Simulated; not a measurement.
**CH3ClF2OSi: molecular dynamics**

The plan is to follow the molecule's vibrations and see whether its bonds hold. The start is relaxed first. Runs: 166 steps of 0.5 fs at constant energy, with velocities drawn for 700 K; 166 steps of 1 fs at constant energy, with velocities drawn for 1500 K; 166 steps of 0.5 fs under a Langevin thermostat at 400 K. SMILES of the start: CO[Si](F)(F)Cl.

Method: RHF/def2-SVP.

### Step 1. The structure to begin with

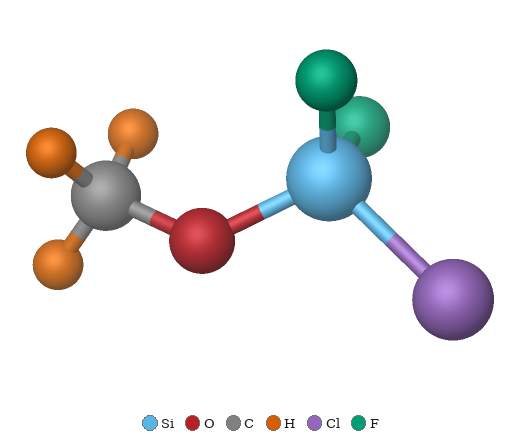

Start, viewed from a chosen angle; silicon blue, oxygen red, carbon grey, hydrogen orange, chlorine purple, fluorine teal.

Structure file:

```xyz
9

Si    0.0000    0.0000    0.0000
O     0.0000    0.0000    1.6800
C    -1.1112   -0.3437    2.4945
H    -1.8140   -0.9775    1.9143
H    -0.7584   -0.9037    3.3856
H    -1.6313    0.5809    2.8212
Cl    2.0086    0.0000   -0.7093
F    -0.7489    1.2974   -0.5295
F    -0.7489   -1.2974   -0.5295
```

### Step 2. Relaxing the start

input.yaml reads:

```yaml
crystal:
  periodic: [false, false, false]
  atoms:
    - { symbol: Si, position_ang: [0.0, 0.0, 0.0] }
    - { symbol: O, position_ang: [0.0, 0.0, 1.68] }
    - { symbol: C, position_ang: [-1.1112, -0.3437, 2.4945] }
    - { symbol: H, position_ang: [-1.814, -0.9775, 1.9143] }
    - { symbol: H, position_ang: [-0.7584, -0.9037, 3.3856] }
    - { symbol: H, position_ang: [-1.6313, 0.5809, 2.8212] }
    - { symbol: Cl, position_ang: [2.0086, 0.0, -0.7093] }
    - { symbol: F, position_ang: [-0.7489, 1.2974, -0.5295] }
    - { symbol: F, position_ang: [-0.7489, -1.2974, -0.5295] }
basis:
  gaussian: { orbitals: def2-SVP }
hamiltonian:
  xc: hf
relax:
  f_tol: 0.02
  max_steps: 40
```

Started as:

```console
$ dft run input.yaml --threads 2 --pin off --max-ram 3072MiB --backend cpu --events-out ev --progress --plain --runs-dir out
```

What it wrote (excerpt; [...] marks lines left out):

```text
Warning: RAYON_NUM_THREADS=2 ignored (pool sized by the plan → 2); use --threads N
[...]
Functional definition: HF
[...]
1083 factors; integrals over basis functions are off by at most 4.8e-4 eV
[...]
mean field -28885.26044358 eV, -1061.5137421690 hartree, gradient 1.6e-5 eV, S^2 0.000000; 0 other end points of the search recorded, 0 dependent functions left out
[...]
reference -28885.26044358 eV, -1061.5137421690 hartree; 33, 33 occupied and 74, 74 virtual orbitals, 1083 factors
relax step   1: F+E_penalty+E_count = -28885.26044358 eV  Δ(F+E_penalty+E_count) = +0.000e0 eV  max|allowed force component| = 2.277e0 eV/Å  Δτ_max = 0.0000 Å  (34 SCF iters, accepted)
[...]
relax step   4: F+E_penalty+E_count = -28885.53111017 eV  Δ(F+E_penalty+E_count) = +2.422e-2 eV  max|allowed force component| = 9.750e-1 eV/Å  Δτ_max = 0.0897 Å  (31 SCF iters, rejected (line search))
[...]
relax step   7: F+E_penalty+E_count = -28885.56984964 eV  Δ(F+E_penalty+E_count) = +1.399e-3 eV  max|allowed force component| = 4.358e-1 eV/Å  Δτ_max = 0.0767 Å  (32 SCF iters, rejected (line search))
[...]
relax step  10: F+E_penalty+E_count = -28885.57519027 eV  Δ(F+E_penalty+E_count) = -4.648e-4 eV  max|allowed force component| = 8.584e-2 eV/Å  Δτ_max = 0.0282 Å  (33 SCF iters, accepted)
[...]
relax step  13: F+E_penalty+E_count = -28885.57693372 eV  Δ(F+E_penalty+E_count) = -2.327e-4 eV  max|allowed force component| = 4.751e-2 eV/Å  Δτ_max = 0.0289 Å  (33 SCF iters, accepted)
[...]
relax step  14: F+E_penalty+E_count = -28885.57711153 eV  Δ(F+E_penalty+E_count) = -1.778e-4 eV  max|allowed force component| = 3.268e-2 eV/Å  Δτ_max = 0.0178 Å  (33 SCF iters, accepted)
[...]
relax step  15: F+E_penalty+E_count = -28885.57726055 eV  Δ(F+E_penalty+E_count) = -1.490e-4 eV  max|allowed force component| = 1.444e-2 eV/Å  Δτ_max = 0.0192 Å  (33 SCF iters, accepted)
1083 factors; integrals over basis functions are off by at most 3.9e-4 eV
mean field -28885.57726055 eV, -1061.5253849776 hartree, gradient 3.0e-5 eV, S^2 0.000000; 1 other end points of the search recorded, 0 dependent functions left out
[...]
reference -28885.57726055 eV, -1061.5253849776 hartree; 33, 33 occupied and 74, 74 virtual orbitals, 1083 factors
Total energy: -28885.57726055 eV, -1061.5253849776 hartree
Atom 0 at     0.022779    -0.013362     0.014972 Å, force    -0.014083    -0.007302    -0.009426 eV/Å
Atom 1 at    -0.033566    -0.262201     1.592343 Å, force    -0.008452     0.005950    -0.014440 eV/Å
Atom 2 at    -1.111053    -0.374642     2.489147 Å, force     0.012329     0.002406    -0.001519 eV/Å
Atom 3 at    -1.769148    -1.194245     2.201156 Å, force    -0.002520    -0.000319    -0.001723 eV/Å
Atom 4 at    -0.705855    -0.575803     3.476584 Å, force     0.002547    -0.002593     0.007603 eV/Å
Atom 5 at    -1.682755     0.552560     2.522037 Å, force    -0.003970     0.001785    -0.003060 eV/Å
Atom 6 at     1.935109    -0.015608    -0.630877 Å, force     0.001011     0.000915     0.005055 eV/Å
Atom 7 at    -0.661268     1.365819    -0.373178 Å, force     0.006045    -0.010266     0.010238 eV/Å
Atom 8 at    -0.798343    -1.126519    -0.764885 Å, force     0.007093     0.009424     0.007271 eV/Å
Dipole moment:    -0.217919    -0.070160     0.470136 e Å
```

It took 28 s on 2 threads of Arm Neoverse V1, shared host; peak memory 0.22 GiB.

Step by step:

```csv
step,energy from step 1 (eV),largest force component (eV/Å)
1,0.0000,2.2768
2,-0.2546,1.4191
3,-0.2949,0.3201
4x,-0.2707,0.9750
5,-0.3064,0.0802
6,-0.3108,0.0952
7x,-0.3094,0.4358
8,-0.3126,0.0397
9,-0.3143,0.0904
10,-0.3147,0.0858
11,-0.3154,0.0845
12,-0.3163,0.0418
13,-0.3165,0.0475
14,-0.3167,0.0327
15,-0.3168,0.0144
```

Step 1 is the start. 2 steps were tried and not accepted (marked x).

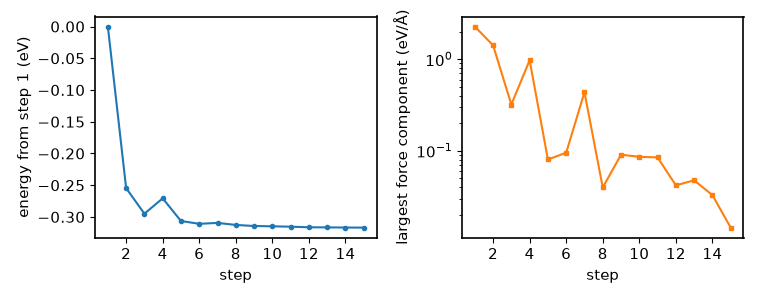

Energy and largest force along the relaxation.

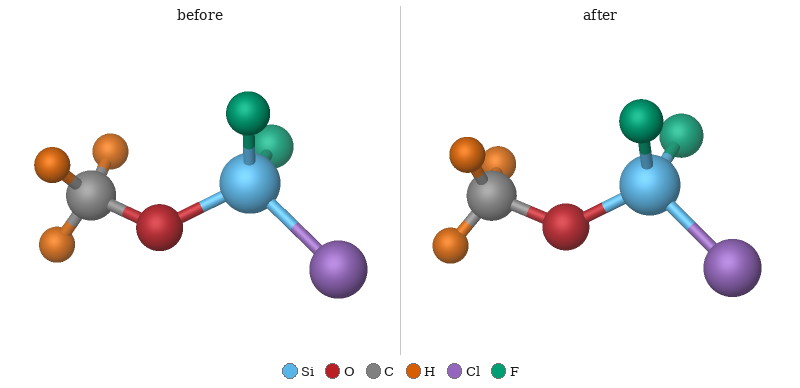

The structure before (left) and after (right), drawn at the same scale.

After: Bond lengths: Si1–O2 1.598 Å, O2–C3 1.406 Å, C3–H4 1.090 Å, C3–H5 1.086 Å, C3–H6 1.090 Å, Si1–Cl7 2.018 Å, Si1–F8 1.588 Å, Si1–F9 1.588 Å. Angles: Si1–O2–C3 132.0°, O2–Si1–Cl7 110.4°, O2–Si1–F8 111.2°, O2–Si1–F9 110.9°, Cl7–Si1–F8 109.3°, Cl7–Si1–F9 109.4°, F8–Si1–F9 105.4°, O2–C3–H4 110.7°, O2–C3–H5 108.0°, O2–C3–H6 110.7°, H4–C3–H5 109.0°, H4–C3–H6 109.3°, H5–C3–H6 109.0°.

### Step 3. Run 1

166 steps of 0.5 fs at constant energy, with velocities drawn for 700 K, from the relaxed start.

input.yaml reads:

```yaml
crystal:
  periodic: [false, false, false]
  atoms:
    - { symbol: Si, position_ang: [0.022779, -0.013362, 0.014972] }
    - { symbol: O, position_ang: [-0.033566, -0.262201, 1.592343] }
    - { symbol: C, position_ang: [-1.111053, -0.374642, 2.489147] }
    - { symbol: H, position_ang: [-1.769148, -1.194245, 2.201156] }
    - { symbol: H, position_ang: [-0.705855, -0.575803, 3.476584] }
    - { symbol: H, position_ang: [-1.682755, 0.55256, 2.522037] }
    - { symbol: Cl, position_ang: [1.935109, -0.015608, -0.630877] }
    - { symbol: F, position_ang: [-0.661268, 1.365819, -0.373178] }
    - { symbol: F, position_ang: [-0.798343, -1.126519, -0.764885] }
basis:
  gaussian: { orbitals: def2-SVP }
hamiltonian:
  xc: hf
md:
  timestep: 0.5
  n_steps: 166
  ensemble: nve
  temperature: 700.0
  initial_velocities: maxwell_boltzmann
  seed: 897276
```

Started as:

```console
$ dft run input.yaml --threads 2 --pin off --max-ram 3072MiB --backend cpu --events-out ev --progress --plain --runs-dir out
```

What it wrote (excerpt; [...] marks lines left out):

```text
Warning: RAYON_NUM_THREADS=2 ignored (pool sized by the plan → 2); use --threads N
[...]
[... 1 set-up line as earlier in the session ...]
[...]
1080 factors; integrals over basis functions are off by at most 4.1e-4 eV
[...]
mean field -28885.57725278 eV, -1061.5253846923 hartree, gradient 1.8e-5 eV, S^2 0.000000; 0 other end points of the search recorded, 0 dependent functions left out
[...]
reference -28885.57725278 eV, -1061.5253846923 hartree; 33, 33 occupied and 74, 74 virtual orbitals, 1080 factors
md step     0: t =     0.00 fs  T =   700.0 K  F+E_penalty+E_count = -28885.57725278 eV  E_kin = 0.633374 eV  conserved = -28884.94387879 eV  (35 SCF iters)
[...]
md step    21: t =    10.50 fs  T =   377.6 K  F+E_penalty+E_count = -28885.28481759 eV  E_kin = 0.341631 eV  conserved = -28884.94318679 eV  (35 SCF iters)
[...]
md step    42: t =    21.00 fs  T =   431.7 K  F+E_penalty+E_count = -28885.33355273 eV  E_kin = 0.390646 eV  conserved = -28884.94290670 eV  (36 SCF iters)
[...]
md step    63: t =    31.50 fs  T =   375.3 K  F+E_penalty+E_count = -28885.28196989 eV  E_kin = 0.339562 eV  conserved = -28884.94240756 eV  (34 SCF iters)
[...]
md step    82: t =    41.00 fs  T =   456.4 K  F+E_penalty+E_count = -28885.35599032 eV  E_kin = 0.412934 eV  conserved = -28884.94305681 eV  (34 SCF iters)
md step    83: t =    41.50 fs  T =   451.4 K  F+E_penalty+E_count = -28885.35110774 eV  E_kin = 0.408396 eV  conserved = -28884.94271176 eV  (34 SCF iters)
```

### Step 4. The log goes on: dynamics from the start

The log, continued (excerpt; [...] marks lines left out):

```text
md step    84: t =    42.00 fs  T =   428.9 K  F+E_penalty+E_count = -28885.33019929 eV  E_kin = 0.388108 eV  conserved = -28884.94209127 eV  (34 SCF iters)
[...]
md step   104: t =    52.00 fs  T =   492.6 K  F+E_penalty+E_count = -28885.38796771 eV  E_kin = 0.445705 eV  conserved = -28884.94226307 eV  (34 SCF iters)
[...]
md step   124: t =    62.00 fs  T =   302.0 K  F+E_penalty+E_count = -28885.21552808 eV  E_kin = 0.273242 eV  conserved = -28884.94228628 eV  (34 SCF iters)
[...]
md step   144: t =    72.00 fs  T =   325.4 K  F+E_penalty+E_count = -28885.23651954 eV  E_kin = 0.294426 eV  conserved = -28884.94209376 eV  (33 SCF iters)
[...]
md step   164: t =    82.00 fs  T =   548.8 K  F+E_penalty+E_count = -28885.43922297 eV  E_kin = 0.496567 eV  conserved = -28884.94265637 eV  (33 SCF iters)
[...]
Total energy: -28885.37798112 eV, -1061.5180615936 hartree
Atom 0 at    -0.010851    -0.083199    -0.011969 Å, force     0.090565     0.246351     0.140014 eV/Å
Atom 1 at    -0.114835    -0.499760     1.537379 Å, force    -1.192041     0.844508     0.433385 eV/Å
Atom 2 at    -1.006737    -0.048208     2.608646 Å, force     1.818383     0.997897    -2.140957 eV/Å
Atom 3 at    -1.804975    -0.707410     2.686005 Å, force    -1.742628    -1.212031    -0.111889 eV/Å
Atom 4 at    -0.427922    -0.144710     3.475744 Å, force     0.798988     0.154682     1.455108 eV/Å
Atom 5 at    -1.350193     0.994887     2.476747 Å, force     0.297860    -0.662442    -0.142152 eV/Å
Atom 6 at     1.943793     0.018848    -0.596684 Å, force    -0.421736     0.075712     0.114592 eV/Å
Atom 7 at    -0.735625     1.334267    -0.239694 Å, force     0.357418    -0.721212     0.032221 eV/Å
Atom 8 at    -0.718477    -1.134513    -0.974884 Å, force    -0.006808     0.276535     0.219677 eV/Å
Dipole moment:    -0.241726     0.077935     0.574900 e Å
```

Wall time 3.5 min (2 threads of Arm Neoverse V1, shared host); peak memory 0.22 GiB.

### Step 5. Frames and traces

One step in 9; energies are changes from step 0:

```
time (fs)  T (K)  potential energy change (meV/atom)  total energy change (meV/atom)
      0.0    700                                 0.0                            0.00
      4.5    449                                25.5                            0.24
      9.0    297                                40.8                            0.23
     13.5    241                                46.5                            0.37
     18.0    287                                42.0                            0.41
     22.5    344                                36.1                            0.32
     27.0    435                                26.7                            0.09
     31.5    375                                32.8                            0.16
     36.0    353                                35.1                            0.21
     40.5    440                                26.3                            0.12
     45.0    344                                36.1                            0.31
     49.5    422                                28.3                            0.34
     54.0    390                                31.5                            0.28
     58.5    297                                40.7                            0.24
     63.0    269                                43.6                            0.27
     67.5    283                                42.1                            0.19
     72.0    325                                37.9                            0.20
     76.5    463                                24.1                            0.26
     81.0    568                                13.5                            0.16
     83.0    482                                22.1                            0.27
```

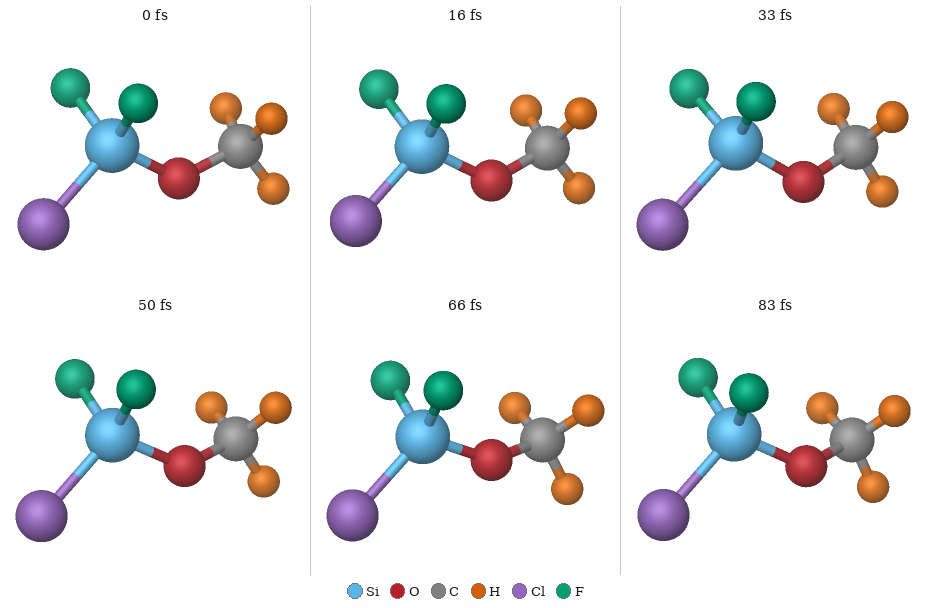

The system at six times, viewed from a free direction. Sticks join atoms within a bonding distance in each frame.

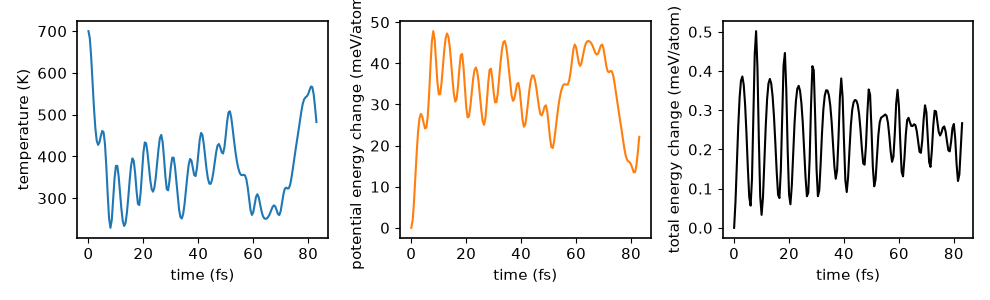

Traces against time; each panel has its own scale.

### Step 6. Frames from the trajectory

Positions (Å) and forces (eV/Å):

```xyz
9
time_fs=10.5 T=378 dE=0.2924
Si    0.062   -0.004    0.006   -2.920   -1.558    1.069
O     0.001   -0.345    1.570   -1.208    0.596    0.753
C    -1.107   -0.328    2.496    1.097    0.434   -0.469
H    -1.785   -1.136    2.278   -0.294   -0.288   -0.179
H    -0.661   -0.487    3.465   -0.068   -0.032    0.325
H    -1.652    0.632    2.510    0.401   -0.383   -0.285
Cl    1.861    0.001   -0.599    3.546    0.008   -1.179
F    -0.631    1.335   -0.397   -0.603    1.182   -0.007
F    -0.783   -1.111   -0.776    0.051    0.040   -0.029
9
time_fs=21.0 T=432 dE=0.2437
Si    0.013   -0.038    0.030   -0.021    0.908    0.074
O    -0.020   -0.398    1.584    1.292   -0.157   -0.716
C    -1.042   -0.299    2.482   -1.506    1.761    0.090
H    -1.802   -1.029    2.293   -0.525   -0.624   -0.071
H    -0.717   -0.389    3.502    0.495   -0.093    0.358
H    -1.483    0.704    2.332   -0.221   -0.455    0.637
Cl    1.876    0.017   -0.597    1.542   -0.054   -0.399
F    -0.627    1.356   -0.417   -0.170   -0.255    0.688
F    -0.771   -1.101   -0.792   -0.887   -1.032   -0.661
9
time_fs=31.0 T=397 dE=0.2748
Si   -0.042   -0.050    0.049    2.160    0.450   -2.372
O    -0.002   -0.442    1.579   -1.257    0.925    0.480
C    -1.065   -0.234    2.502    1.078   -0.067    0.321
H    -1.793   -0.997    2.375   -0.820   -0.656   -0.132
H    -0.600   -0.350    3.457   -0.020   -0.041    0.826
H    -1.534    0.747    2.472    0.195    0.134   -0.463
Cl    1.935    0.031   -0.607   -0.903   -0.154    0.305
F    -0.636    1.368   -0.403   -0.209   -0.697    0.827
F    -0.797   -1.132   -0.833   -0.226    0.106    0.208
9
time_fs=41.5 T=451 dE=0.2261
Si   -0.027   -0.052   -0.001    1.315   -1.535    0.307
O    -0.043   -0.439    1.590   -0.569    0.354   -0.768
C    -1.064   -0.209    2.569    0.801    1.387   -1.576
H    -1.852   -0.906    2.466   -0.904   -0.945   -0.210
H    -0.662   -0.279    3.554    0.585   -0.041    0.581
H    -1.446    0.799    2.384   -0.176   -0.150    0.466
Cl    1.975    0.041   -0.610   -1.407   -0.208    0.319
F    -0.658    1.351   -0.348   -0.342    0.102    0.177
F    -0.834   -1.159   -0.866    0.696    1.036    0.703
9
time_fs=52.0 T=493 dE=0.1893
Si    0.030   -0.095   -0.044   -1.182    0.943    2.011
O    -0.120   -0.408    1.554    0.692    0.091   -1.314
C    -1.046   -0.169    2.580    0.307    1.773   -0.685
H    -1.832   -0.861    2.525   -1.181   -1.178   -0.020
H    -0.549   -0.251    3.520    0.471   -0.229    0.685
H    -1.489    0.846    2.537    0.381   -0.470   -0.249
Cl    1.976    0.045   -0.604   -0.517   -0.270   -0.004
F    -0.692    1.328   -0.281    0.512   -0.679   -0.219
F    -0.838   -1.139   -0.866    0.518    0.020   -0.205
9
time_fs=62.0 T=302 dE=0.3617
Si    0.052   -0.110   -0.032   -1.362    1.504   -0.672
O    -0.164   -0.379    1.471   -0.107   -0.812    2.805
C    -1.032   -0.127    2.574    1.454    0.747   -1.337
H    -1.792   -0.847    2.597   -1.374   -1.072   -0.161
H    -0.417   -0.277    3.418    0.475    0.131    1.292
H    -1.447    0.881    2.559    0.142   -0.098   -0.179
Cl    1.962    0.041   -0.598    0.285   -0.205   -0.221
F    -0.704    1.281   -0.228    0.261    0.465   -0.754
F    -0.815   -1.115   -0.875    0.227   -0.660   -0.773
9
time_fs=72.5 T=323 dE=0.3433
Si    0.028   -0.084   -0.026   -0.358   -1.152    0.622
O    -0.191   -0.400    1.508    2.431   -1.576   -1.115
C    -0.975   -0.116    2.562   -1.135    2.806   -0.119
H    -1.804   -0.747    2.583   -1.532   -1.355    0.244
H    -0.460   -0.150    3.480    0.921   -0.311    1.125
H    -1.355    0.912    2.441   -0.055   -0.234    0.320
Cl    1.952    0.031   -0.597    0.043   -0.103   -0.024
F    -0.707    1.263   -0.212   -0.677    2.082   -0.870
F    -0.775   -1.120   -0.919    0.363   -0.157   -0.183
9
time_fs=83.0 T=482 dE=0.1993
Si   -0.011   -0.083   -0.012    0.091    0.246    0.140
O    -0.115   -0.500    1.537   -1.192    0.845    0.433
C    -1.007   -0.048    2.609    1.818    0.998   -2.141
H    -1.805   -0.707    2.686   -1.743   -1.212   -0.112
H    -0.428   -0.145    3.476    0.799    0.155    1.455
H    -1.350    0.995    2.477    0.298   -0.662   -0.142
Cl    1.944    0.019   -0.597   -0.422    0.076    0.115
F    -0.736    1.334   -0.240    0.357   -0.721    0.032
F    -0.719   -1.135   -0.975   -0.007    0.277    0.220
```

On run 1: The temperature starts at 700 K and averages 379 K in the second half, where it ranges from 251 to 568 K; a mean near half the start is what vibrations about a minimum give, since they share energy equally between motion and strain. The total energy strays from its start by at most 0.50 meV/atom, 1.3 % of the mean kinetic energy, so a step of 0.5 fs is short enough over this time. No bond forms or breaks.

### Step 7. Run 2

166 steps of 1 fs at constant energy, with velocities drawn for 1500 K, from the relaxed start.

input.yaml, as its differences from that of step 3:

```diff
@@ -17,7 +17,7 @@
 md:
-  timestep: 0.5
+  timestep: 1.0
   n_steps: 166
   ensemble: nve
-  temperature: 700.0
+  temperature: 1500.0
   initial_velocities: maxwell_boltzmann
-  seed: 897276
+  seed: 298984
```

Started as:

```console
$ dft run input.yaml --threads 2 --pin off --max-ram 3072MiB --backend cpu --events-out ev --progress --plain --runs-dir out
```

What it wrote (excerpt; [...] marks lines left out):

```text
Warning: RAYON_NUM_THREADS=2 ignored (pool sized by the plan → 2); use --threads N
[...]
[... 1 set-up line as earlier in the session ...]
[...]
1080 factors; integrals over basis functions are off by at most 4.1e-4 eV
[...]
mean field -28885.57725278 eV, -1061.5253846923 hartree, gradient 1.8e-5 eV, S^2 0.000000; 0 other end points of the search recorded, 0 dependent functions left out
[...]
reference -28885.57725278 eV, -1061.5253846923 hartree; 33, 33 occupied and 74, 74 virtual orbitals, 1080 factors
md step     0: t =     0.00 fs  T =  1500.0 K  F+E_penalty+E_count = -28885.57725278 eV  E_kin = 1.357230 eV  conserved = -28884.22002279 eV  (35 SCF iters)
[...]
md step    21: t =    21.00 fs  T =   827.7 K  F+E_penalty+E_count = -28884.96342045 eV  E_kin = 0.748952 eV  conserved = -28884.21446869 eV  (35 SCF iters)
[...]
md step    42: t =    42.00 fs  T =   612.0 K  F+E_penalty+E_count = -28884.75061642 eV  E_kin = 0.553781 eV  conserved = -28884.19683589 eV  (33 SCF iters)
[...]
md step    63: t =    63.00 fs  T =   848.2 K  F+E_penalty+E_count = -28884.95776099 eV  E_kin = 0.767450 eV  conserved = -28884.19031130 eV  (34 SCF iters)
[...]
md step    82: t =    82.00 fs  T =   889.9 K  F+E_penalty+E_count = -28885.00632245 eV  E_kin = 0.805200 eV  conserved = -28884.20112243 eV  (33 SCF iters)
md step    83: t =    83.00 fs  T =   842.0 K  F+E_penalty+E_count = -28884.95364757 eV  E_kin = 0.761891 eV  conserved = -28884.19175673 eV  (33 SCF iters)
```

### Step 8. More of the same log: dynamics from the start

Output, continued (excerpt; [...] marks lines left out):

```text
md step    84: t =    84.00 fs  T =   950.3 K  F+E_penalty+E_count = -28885.06362145 eV  E_kin = 0.859814 eV  conserved = -28884.20380767 eV  (33 SCF iters)
[...]
md step   104: t =   104.00 fs  T =   794.0 K  F+E_penalty+E_count = -28884.92179719 eV  E_kin = 0.718390 eV  conserved = -28884.20340722 eV  (33 SCF iters)
[...]
md step   124: t =   124.00 fs  T =   764.8 K  F+E_penalty+E_count = -28884.89542155 eV  E_kin = 0.692018 eV  conserved = -28884.20340389 eV  (33 SCF iters)
[...]
md step   144: t =   144.00 fs  T =  1074.7 K  F+E_penalty+E_count = -28885.17543539 eV  E_kin = 0.972374 eV  conserved = -28884.20306098 eV  (33 SCF iters)
[...]
md step   164: t =   164.00 fs  T =   933.5 K  F+E_penalty+E_count = -28885.04604922 eV  E_kin = 0.844693 eV  conserved = -28884.20135641 eV  (33 SCF iters)
[...]
Total energy: -28885.16926442 eV, -1061.5103913965 hartree
Atom 0 at    -0.093771     0.145124     0.003573 Å, force    -1.107027     0.346590    -0.606222 eV/Å
Atom 1 at    -0.390624     0.151623     1.583360 Å, force    -0.551969     0.472800    -0.948888 eV/Å
Atom 2 at    -0.492180    -0.899253     2.486521 Å, force     0.424918     0.638546     2.132717 eV/Å
Atom 3 at     0.332485    -1.566280     2.327830 Å, force     0.345415    -0.712187     0.055971 eV/Å
Atom 4 at    -0.398697    -0.494086     3.543949 Å, force    -0.139488    -0.401902    -1.497791 eV/Å
Atom 5 at    -1.433077    -1.429150     2.429159 Å, force    -0.262545    -0.068081    -0.307840 eV/Å
Atom 6 at     1.772391    -0.207047    -0.497166 Å, force     2.190473     0.075247    -0.117010 eV/Å
Atom 7 at    -0.479142     1.596491    -0.605437 Å, force    -0.139704    -1.641515     0.569986 eV/Å
Atom 8 at    -0.736175    -1.130544    -0.761415 Å, force    -0.760073     1.290503     0.719077 eV/Å
Dipole moment:    -0.070178    -0.280753     0.505851 e Å
```

Run time: 3.5 min. Hardware: 2 threads of Arm Neoverse V1, shared host; peak memory 0.22 GiB.

(Continued in part 2 of 2.)
